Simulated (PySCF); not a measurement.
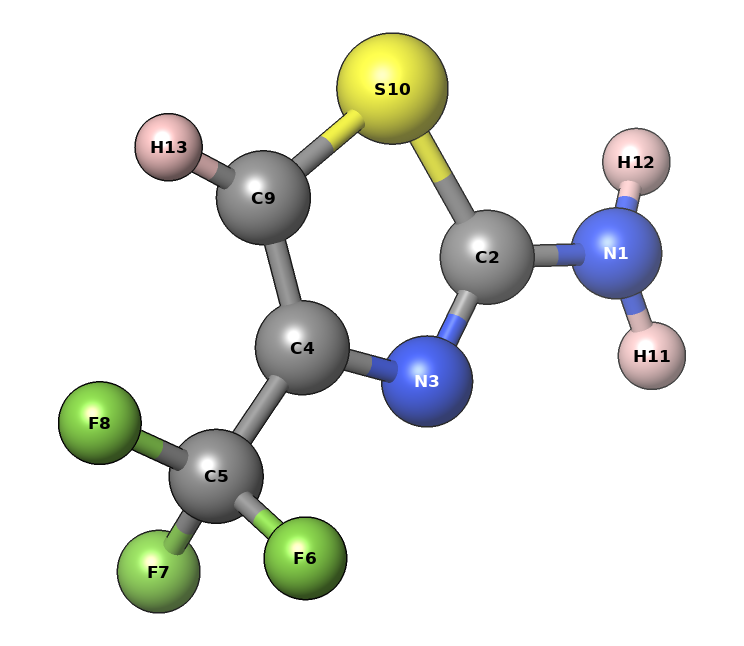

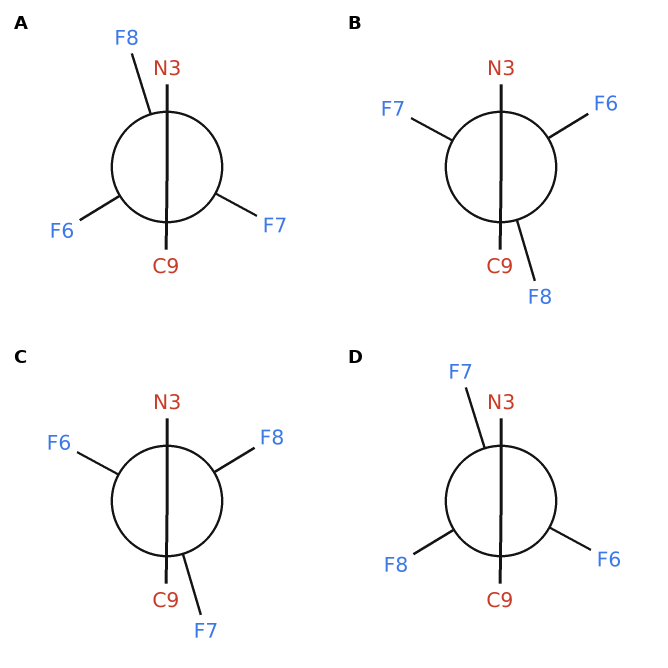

Depth is shown by fading: the farther an atom, the more it takes the colour of the background. Bonds that would overlap in a projection are set slightly apart. Computed geometry: PBE0-D3(BJ)/def2-SVP optimisation. No frequency run is at hand to confirm it as a minimum.

Which Newman projection shows the view along C4–C5, with C4 in front?

Answer. B. The torsion angle N3–C4–C5–F6 is 59°, synclinal (gauche).

Run time: the PBE0-D3(BJ)/def2-SVP geometry optimisation behind this (13 atoms in its input) took 4.3 min of wall time on one thread (processor not recorded).
